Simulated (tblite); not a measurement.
# CH3FSeSi (SMILES F[SiH2]C=[Se]): IPEA1-xTB

Aim: the energy change on altering one bond length of CH3FSeSi at IPEA1-xTB, from 2 runs. 

Program for the calculation: tblite 0.8.0.

34 further runs of the same task are left out: 34 set aside as unsound or not needed.

### 1 The structure to begin with

CH3FSeSi: 7 atoms, total charge 0, spin state singlet. SMILES: `F[SiH2]C=[Se]`. The shape comes from GFN2-xTB, which is rough for such elements, and wasn't checked as a minimum. This is one conformer, not always the lowest.

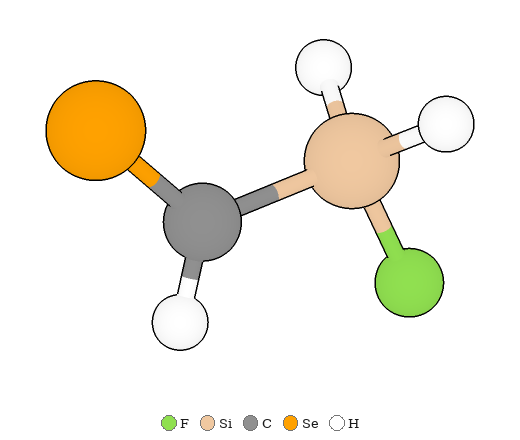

Viewed from a chosen angle; fluorine green, silicon light orange, carbon grey, selenium orange, hydrogen white.

### 2 Energy and gradient at IPEA1-xTB

geom.xyz reads:

```xyz
7

F     -0.379150     0.893340    -1.723740
Si     0.155830     0.773530    -0.211190
C     -0.202920    -1.014750     0.270410
Se     0.125770    -1.732690     1.839800
H      1.584640     1.032990    -0.265230
H     -0.634350     1.704720     0.575650
H     -0.649810    -1.657150    -0.485700
```

script.py reads:

```python
import json
import numpy as np
from tblite.interface import Calculator
from tblite.interface import symbols_to_numbers

symbols = list(map(str, np.loadtxt("geom.xyz", skiprows=2, usecols=0, dtype=str, ndmin=1)))
numbers = np.array(symbols_to_numbers(symbols))
positions = np.loadtxt("geom.xyz", skiprows=2, usecols=(1, 2, 3), ndmin=2) / 0.5291772

calculator = Calculator("IPEA1-xTB", numbers, positions, charge=0, uhf=0)
calculator.set("verbosity", 0)
calculator.set("accuracy", 0.1)
calculator.add("spin-polarization", 1.0)
sp = calculator.singlepoint()

print(f"Energy: {sp.get('energy') * 27.211386:.8f} eV")
eps = np.atleast_2d(sp.get("orbital-energies")) * 27.211386
occ = np.atleast_2d(sp.get("orbital-occupations"))
filled = occ.sum(axis=0) if eps.shape[0] == 1 else occ[0]
homo = np.nonzero(filled > 0.5)[0].max()
print(f"HOMO {eps[0, homo]:.4f} eV")
if homo + 1 < eps.shape[1]:
    print(f"LUMO {eps[0, homo + 1]:.4f} eV, gap {eps[0, homo + 1] - eps[0, homo]:.4f} eV")
mu = sp.get("dipole") * 2.541746
print(f"Dipole moment: {np.linalg.norm(mu):.4f} D, components " + " ".join(f"{c:.4f}" for c in mu))
q = sp.get("charges")
g = sp.get("gradient")
print("atom     charge      dE/dx        dE/dy        dE/dz   (Eh/bohr)")
for i, s in enumerate(symbols):
    print(f"{s:<2}{i + 1:<3} {q[i]:9.4f} {g[i, 0]:12.7f} {g[i, 1]:12.7f} {g[i, 2]:12.7f}")
print(f"gradient norm {np.linalg.norm(g):.6f} Eh/bohr")
out = {k: np.asarray(sp.get(k)).tolist() for k in ("energy", "gradient", "charges", "dipole", "orbital-energies", "orbital-occupations")}
out.update(symbols=symbols, positions=(positions * 0.529177210903).tolist())
json.dump(out, open("results.json", "w"))
```

Started as:

```
$ python script.py
```

The log of the run:

```text
Energy: -405.89366814 eV
HOMO -10.5485 eV
LUMO -9.0344 eV, gap 1.5140 eV
Dipole moment: 0.3020 D, components 0.1274 0.2736 -0.0101
atom     charge      dE/dx        dE/dy        dE/dz   (Eh/bohr)
F 1     -0.1725   -0.0044297   -0.0018189   -0.0103227
Si2      0.2738    0.0014716    0.0028352    0.0015919
C 3     -0.0055    0.0047620   -0.0217723    0.0326525
Se4     -0.0676   -0.0062214    0.0079977   -0.0249140
H 5     -0.0399    0.0145435    0.0011789   -0.0028343
H 6     -0.0398   -0.0100837    0.0086119    0.0064822
H 7      0.0515   -0.0000424    0.0029674   -0.0026555
gradient norm 0.053695 Eh/bohr
```

Run time: 0.22 s. Hardware: 1 thread of Intel Xeon at 2.50GHz (Skylake/Cascade Lake), shared host.

### 3 The distorted shape at the same level

run.py reads:

```python
# IPEA1-xTB energy and gradient with ASE
import json
import numpy as np
from ase import Atom, Atoms
from tblite.ase import TBLite
from ase.units import kcal, mol as mol_
from ase.units import Debye

molecule = Atoms([
    Atom("F", (-0.807757, 0.815509, -1.707529)),
    Atom("Si", (-0.272777, 0.695699, -0.194979)),
    Atom("C", (-0.631527, -1.092581, 0.286621)),
    Atom("Se", (-0.302837, -1.810521, 1.856011)),
    Atom("H", (1.584640, 1.032990, -0.265230)),
    Atom("H", (-1.062957, 1.626889, 0.591861)),
    Atom("H", (-1.078417, -1.734981, -0.469489)),
])
start = molecule.get_positions()

molecule.calc = TBLite(method="IPEA1-xTB", accuracy=0.1, spin_polarization=1.0, verbosity=0)
print(f"Potential energy: {molecule.get_potential_energy() / (kcal / mol_):.6f} kcal/mol")
print(f"Dipole: {np.linalg.norm(molecule.get_dipole_moment()) / Debye:.4f} D")
for a, q in zip(molecule, molecule.get_charges()):
    print(f"{a.symbol}{a.index + 1} {q:+.4f}")
print("Forces (eV/angstrom):")
for a, F in zip(molecule, molecule.get_forces()):
    print(f"{a.symbol:<2} {F[0]:11.6f} {F[1]:11.6f} {F[2]:11.6f}")
json.dump(dict(energy=molecule.get_potential_energy(), forces=molecule.get_forces().tolist(), dipole=molecule.get_dipole_moment().tolist(), charges=molecule.get_charges().tolist(),
               symbols=molecule.get_chemical_symbols(), start=start.tolist(), final=molecule.positions.tolist()), open("results.json", "w"))
```

Started as:

```
$ python run.py
```

The log of the run:

```text
Potential energy: -9327.380822 kcal/mol
Dipole: 0.7546 D
F1 -0.1736
Si2 +0.2949
C3 -0.0053
Se4 -0.0668
H5 -0.0607
H6 -0.0396
H7 +0.0512
Forces (eV/angstrom):
F     0.456917    0.110460    0.749815
Si    2.674837    0.348270   -0.342884
C    -0.008932    1.199587   -1.727038
Se    0.301709   -0.421139    1.309796
H    -4.201254   -0.702081    0.252352
H     0.783527   -0.425528   -0.380025
H    -0.006804   -0.109569    0.137984
```

Wall time 0.33 s (1 thread of Intel Xeon at 2.50GHz (Skylake/Cascade Lake), shared host).

### 4 Summary of results

Level: IPEA1-xTB.

| quantity | value |
| --- | --- |
| first shape: total energy | -14.91632 Eh |
| first shape: dipole moment | 0.30 D |
| first shape: HOMO energy | -10.55 eV |
| first shape: LUMO energy | -9.03 eV |
| first shape: HOMO–LUMO gap | 1.51 eV |
| first shape: largest force on an atom | 2.033 eV/Å |
| distorted shape: total energy | -14.86413 Eh |
| distorted shape: dipole moment | 0.75 D |
| distorted shape: largest force on an atom | 4.267 eV/Å |
| energy change with the Si2–H5 bond stretched from 1.453 to 1.889 Å | 1.420 eV |

In words: With the Si2–H5 bond stretched from 1.453 to 1.889 Å the energy rises by 1.42 eV (33 kcal/mol). The first shape isn't relaxed at this level, so the change isn't measured from a minimum. The largest force (first shape) is 2.03 eV/Å: the shape isn't a stationary point for this species at this level. Mulliken charges (distorted shape) run from -0.17 on F1 to +0.29 on Si2.
